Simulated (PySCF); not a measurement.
Run report: SiH2SClO2, GW calculation

SiH2SClO2, multiplicity 2, computed with G0W0 (r2SCAN)/def2-SVPD, UKS (PySCF 2.14.0).

The geometry comes from this level: PBE0-D4/def2-TZVP.

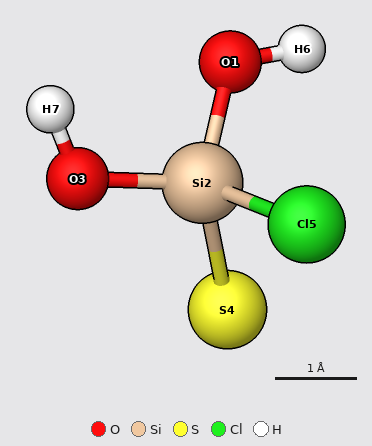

*The structure (ball-and-stick view, seen at a tilt; atoms are numbered from 1 in the order of the input).*

Bond lengths as drawn: Cl–Si 2.05 Å, H–O 0.96 Å, O–Si 1.62 to 1.63 Å and S–Si 2.10 Å.

**Input file (calc.py)**
```python
from pyscf import gto, dft
from pyscf.gw.ugw_ac import UGWAC

mol = gto.M(
    atom='''
O     -1.363059     0.737371     2.059424
Si     0.040251    -0.059904    -0.561816
O      1.866860    -2.415826     0.137194
S     -2.366693    -0.937682    -3.594448
Cl     2.027298     2.948540    -1.991771
H     -2.528076     2.124430     2.009724
H      2.439070    -2.525430     1.855144
''',
    unit='bohr',
    verbose=3,
    max_memory=1860,
    spin=1,
    basis='def2-svpd',
    charge=0,
)

mf = dft.UKS(mol, xc='r2scan')
mf.grids.level = 4
mf.conv_tol = 1e-10
mf.kernel()
if not mf.converged:
    mf = mf.newton().run(mf.mo_coeff, mf.mo_occ)

e_final = mf.e_tot
print('Final energy', e_final)

nocc = mol.nelec[0]
orbs = list(range(max(0, nocc - 2), min(mol.nao, nocc + 2)))
mygw = UGWAC(mf)
mygw.orbs = orbs
mygw.kernel()
for s in range(2):
    print('spin', s)
    for p in orbs:
        print('%4d %12.4f %12.4f' % (p + 1, mf.mo_energy[s][p] * 27.211386, mygw.mo_energy[s][p] * 27.211386))
```

Launch command:
```bash
OMP_NUM_THREADS=1 python calc.py
```

**Output**
```
WARN: HOMO -0.287725122187026 >= LUMO -0.287725122187025

WARN: HOMO -0.162357452185828 >= LUMO -0.16145791446362

converged SCF energy = -1299.07708954684  <S^2> = 0.75547004  2S+1 = 2.0054626
Final energy -1299.0770895468447

WARN: GW QP energies may not be sorted from min to max

spin 0
  32      -7.9891     -10.2379
  33      -7.1673      -9.3218
  34      -0.4299       1.5740
  35       0.4203       2.7964
spin 1
  32      -6.7903      -9.0636
  33      -5.6725      -3.0752
  34      -0.3514       1.5481
  35       0.4858       2.7256
```

**Results in brief**

```tsv
quantity	value
outcome	converged
total energy	−1299.077090 hartree
basis functions	140
⟨S²⟩	0.755
dipole moment	2.06 D
hardware	1 thread of Arm Neoverse V1, 24 GiB of memory available, shared host
wall time	3.3 min
peak memory	1.1 GiB
```
